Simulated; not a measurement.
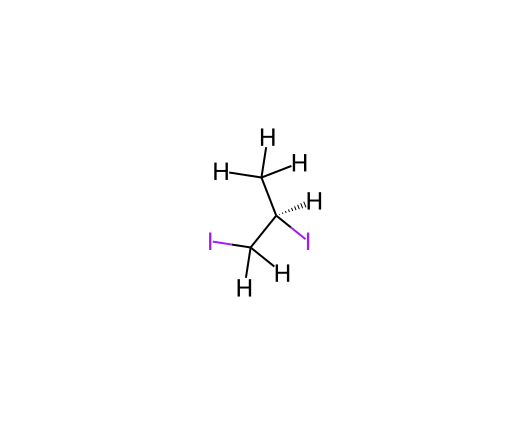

Computed geometry: PBE0-D4/def2-TZVP optimisation. Program: an electronic-structure code.

Tabulate HOMO–LUMO gap (eV), vertical IP (eV) at these levels: B3LYP-D4/def2-TZVPP; PBE-D4/def2-TZVPP; PBE0-D4/def2-TZVPP; r2SCAN-D4/def2-TZVPP; ωB97M-V/def2-TZVPP; ωB97X-V/def2-TZVPP.

```tsv
level	HOMO–LUMO gap (eV)	vertical IP (eV)
B3LYP-D4/def2-TZVPP	5.44	9.16
PBE-D4/def2-TZVPP	3.89	8.81
PBE0-D4/def2-TZVPP	5.90	9.22
r2SCAN-D4/def2-TZVPP	4.33	9.01
ωB97M-V/def2-TZVPP	9.98	9.58
ωB97X-V/def2-TZVPP	10.24	9.66
```

Time and hardware: 12 timed runs behind this needed 3.2 to 32 s of wall time each (median 15 s), on one NVIDIA H100 GPU, with 2 threads of AMD EPYC 7R13. Shared hosts and GPUs; development build.
